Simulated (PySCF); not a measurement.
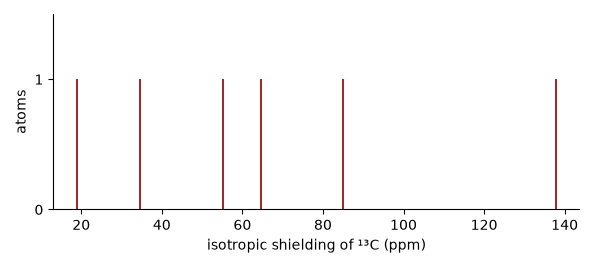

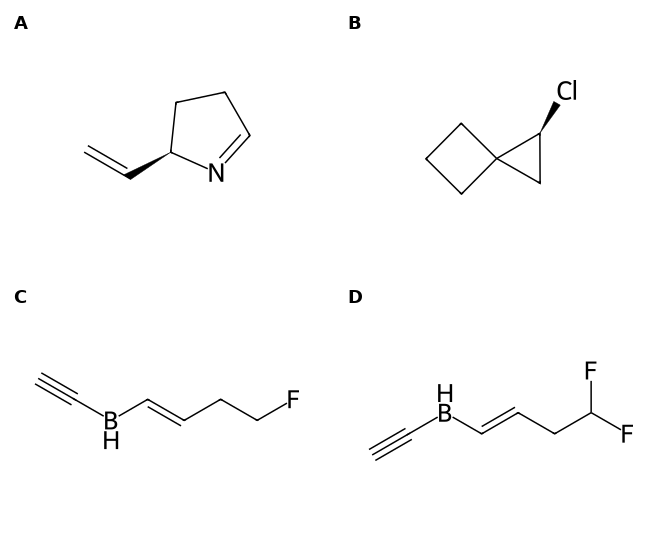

The sticks are computed shieldings of one of the molecules, for one fixed geometry (GFN2-xTB) with near-equal lines merged to their mean. Low shielding means a high chemical shift. Method: GIAO PBE0/pcSseg-1 NMR shielding, non-relativistic, gas phase (PySCF 2.14.0).

### Which molecule gives this pattern?

D, `C#CB/C=C/CC(F)F`. Its 6 C atoms give lines at 19.0, 34.6, 55.1, 64.6, 85.1, 137.7 ppm.

The geometry is semi-empirical. Around B such bond lengths and angles can be off by a tenth of an ångström or more and by several degrees, and values that hang on the shape move with them.

Cost: 4 timed runs behind this (PBE0/pcSseg-1 NMR shielding; inputs of 16 atoms) needed 36 to 45 s of wall time each, on one thread of Arm Neoverse N1 or Intel Xeon at 2.7 GHz. The hosts were shared with other jobs.
